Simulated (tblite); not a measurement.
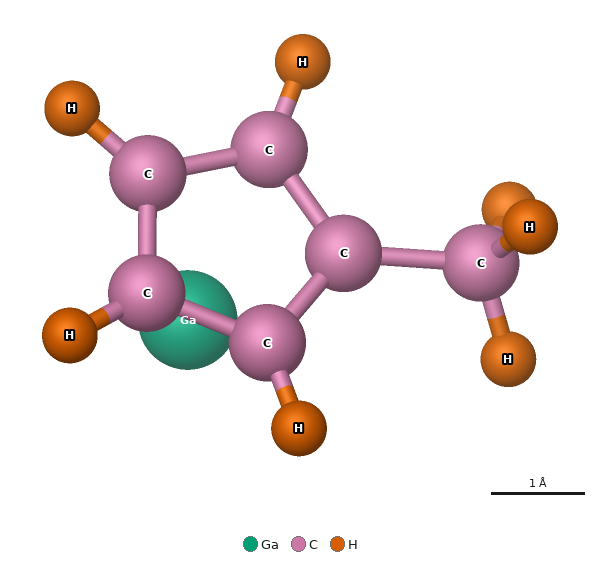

Figure 1. The structure as given in the input (ball-and-stick view, seen at a tilt). Sticks mark near contacts. Bond lengths as drawn: C–C 1.40 to 1.50 Å and C–H 1.08 to 1.09 Å.

Dissociation calculation, with input and output: C6H7Ga

C6H7Ga (Ga(C5H4Me)), computed with IPEA1-xTB, U-SCC (tblite 0.8.0).

The geometry comes from this level: GFN2-xTB.

Input (script.py)
```python
import json
import numpy as np
from tblite.interface import Calculator

symbols = ["Ga", "C", "C", "C", "C", "C", "C", "H", "H", "H", "H", "H", "H", "H"]
numbers = np.array([31, 6, 6, 6, 6, 6, 6, 1, 1, 1, 1, 1, 1, 1])
positions = np.array([  # bohr
    [-1.245481, -0.553180, -3.982617],
    [0.893028, 0.379041, 0.159096],
    [3.490022, 1.486534, 0.346462],
    [-1.394145, 1.741099, 0.129238],
    [-3.405154, -0.007767, 0.188122],
    [-2.366523, -2.447687, 0.220796],
    [0.287786, -2.211981, 0.184777],
    [4.880615, 0.229980, -0.506503],
    [4.013060, 1.769407, 2.321623],
    [3.574039, 3.314617, -0.600725],
    [-1.562123, 3.765185, 0.314904],
    [-5.382205, 0.455651, 0.374676],
    [-3.408008, -4.187312, 0.436848],
    [1.625108, -3.733570, 0.413321],
])

def run(atoms, charge, uhf):
    calc = Calculator("IPEA1-xTB", numbers[atoms], positions[atoms], charge=charge, uhf=uhf)
    calc.set("verbosity", 0)
    calc.add("spin-polarization", 1.0)
    return calc.singlepoint()

result = run(list(range(len(numbers))), 0, 0)
a, b = [0, 1, 2, 3, 4, 5, 6, 7, 9, 10, 11, 12, 13], [8]  # atoms on either side of the bond
channels = [[0, 1, 0, 1], [1, 0, -1, 0]]  # charge and unpaired electrons of a, then of b
print(f"whole molecule: E = {result.get('energy'):.8f} Eh")
print("fragment a:", " ".join(symbols[i] for i in a), "  fragment b:", " ".join(symbols[i] for i in b))
de = []
for qa, na, qb, nb in channels:
    ea, eb = run(a, qa, na).get("energy"), run(b, qb, nb).get("energy")
    de.append(float(ea + eb - result.get("energy")))
    print(f"a({qa:+d}, {na}) + b({qb:+d}, {nb}): E(a) = {ea:.6f}, E(b) = {eb:.6f} Eh, snapping energy {de[-1] * 627.5095:.3f} kcal/mol")
out = {k: np.asarray(result.get(k)).tolist() for k in ("energy", "gradient", "charges", "dipole", "orbital-energies", "orbital-occupations")}
out.update(symbols=symbols, positions=(positions * 0.529177210903).tolist(), snap=de)
json.dump(out, open("results.json", "w"))
```

Launched with:
```bash
python script.py
```

Output
```
whole molecule: E = -19.80479322 Eh
fragment a: Ga C C C C C C H H H H H H   fragment b: H
a(+0, 1) + b(+0, 1): E(a) = -19.133530, E(b) = -0.422487 Eh, snapping energy 156.109 kcal/mol
a(+1, 0) + b(-1, 0): E(a) = -18.709823, E(b) = -0.620929 Eh, snapping energy 297.465 kcal/mol
```

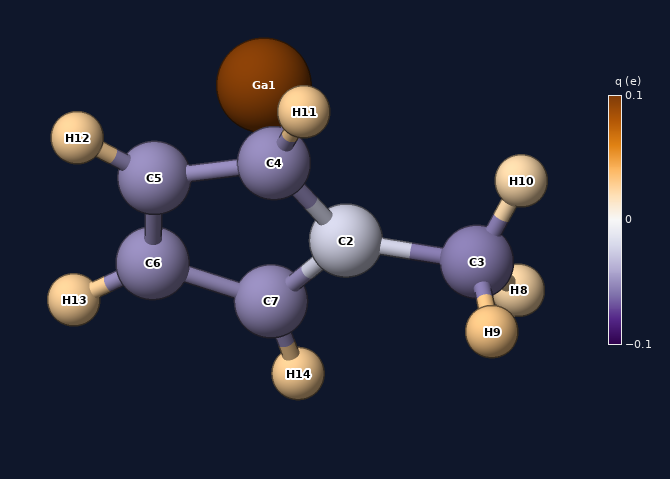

Figure 2. Mulliken charges, as the colour of each atom (ball-and-stick view, seen at a tilt; atoms are numbered from 1 in the order of the input). By element: Ga +0.10, C −0.06 to −0.02 and H +0.02 to +0.03 e.

Key numbers

```json
{"quantity": "outcome", "value": "converged"}
{"quantity": "total energy", "value": "−19.804793 hartree"}
{"quantity": "basis functions", "value": "53"}
{"quantity": "largest force", "value": "2.441 eV/Å"}
{"quantity": "HOMO", "value": "−10.54 eV"}
{"quantity": "LUMO", "value": "−5.91 eV"}
{"quantity": "dipole moment", "value": "0.43 D"}
{"quantity": "hardware", "value": "1 thread of Intel Xeon @ 2.50GHz (Skylake/Cascade Lake), 189 GiB of memory available, shared host"}
{"quantity": "peak memory", "value": "0.069 GiB"}
```

Run time: the tblite run behind this (14 atoms in its input) needed 0.49 s (wall time) on one thread of Intel Xeon at 2.5 GHz (Skylake/Cascade Lake). The machine was shared with other jobs, which can slow a run.
